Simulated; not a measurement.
# Phonon sideband

A model of a colour centre with displaced harmonic modes; the modes are chosen for illustration and stand for no material. The left panel shows four vibrations and how strongly an electronic transition excites each, the right one the spectrum that follows, at 77 K and 400 K. The transition without any vibration lies at 2.680 eV (dashed).

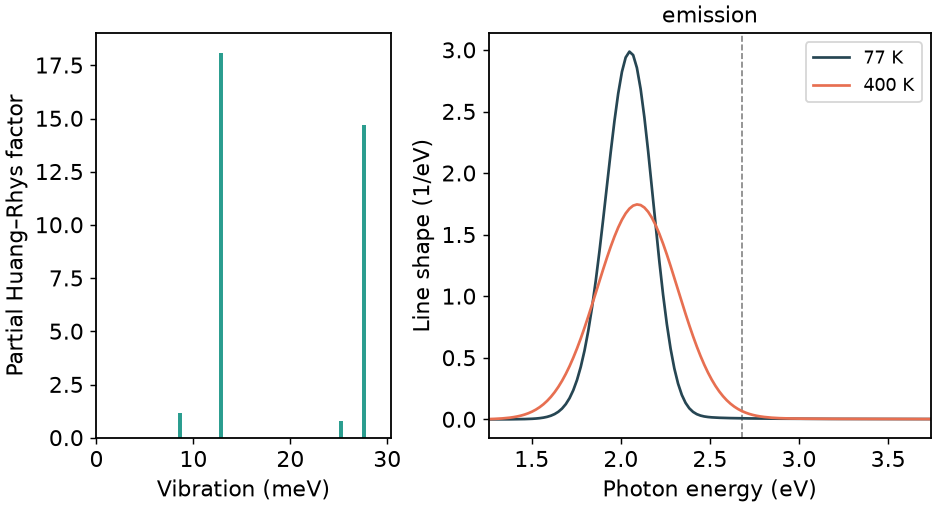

The Huang–Rhys factors add up to 34.77, the mean number of quanta that the transition leaves behind at low temperature. The mode at 27.6 meV carries the largest part of the relaxation energy, which is 0.67 eV in all. At absolute zero the zero-phonon line has a share exp(−34.77) = 8.0 × 10⁻¹⁶ of the line shape, before the factor of the photon energy that emission and absorption add, so the spectrum is all sideband. From 77 K to 400 K the emission's width at half height goes from 294 to 504 meV.

Values given without a source come from calculations.

Measured cost: 0.85 s on 1 thread of Arm Neoverse N1, shared host (sum-sidebands (post-processing)).
